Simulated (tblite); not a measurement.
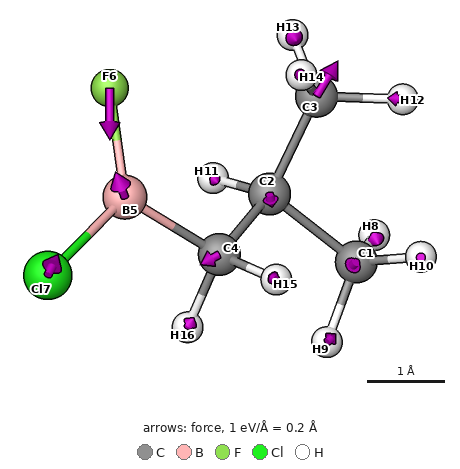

Starting geometry of C4H9BClF with the computed forces as purple arrows. The picture is a ball-and-stick view, seen from a free direction.

Method: GFN2-xTB geometry optimisation, gas phase in tblite. 

What follows when this structure is relaxed?

Answer. It isn't relaxed: the largest force vector, on F6, is 3.49 eV/Å. The final displacements follow the starting forces only in part (cosine between the two patterns 0.33). The energy falls by 24.9 kcal/mol in 142 geometry steps. Cl7 moves most after the best rigid fit: 1.15 Å. Largest moves by element: Cl 1.15 Å, F 1.09 Å, H 1.02 Å, C 0.20 Å, B 0.09 Å. Some distances before and after: B5–Cl7 1.862 → 1.716 Å, B5–F6 1.444 → 1.324 Å, C2–C3 1.482 → 1.527 Å, C3–H12 1.129 → 1.088 Å. Bond angles that change, for instance: C4–B5–Cl7 115.2° → 123.6°, F6–B5–Cl7 122.4° → 115.9°, H8–C1–H10 114.2° → 108.3°. Among other motions, groups turn about C2–C3 by about 55°, C4–B5 by about 45°, C1–C2 by about 20°.

Run time: the GFN2-xTB geometry optimisation behind this (16 atoms in its input) took 0.72 s (wall time) on one thread of Arm Neoverse V2, with a peak memory of 0.18 GiB. The host was shared with other jobs.
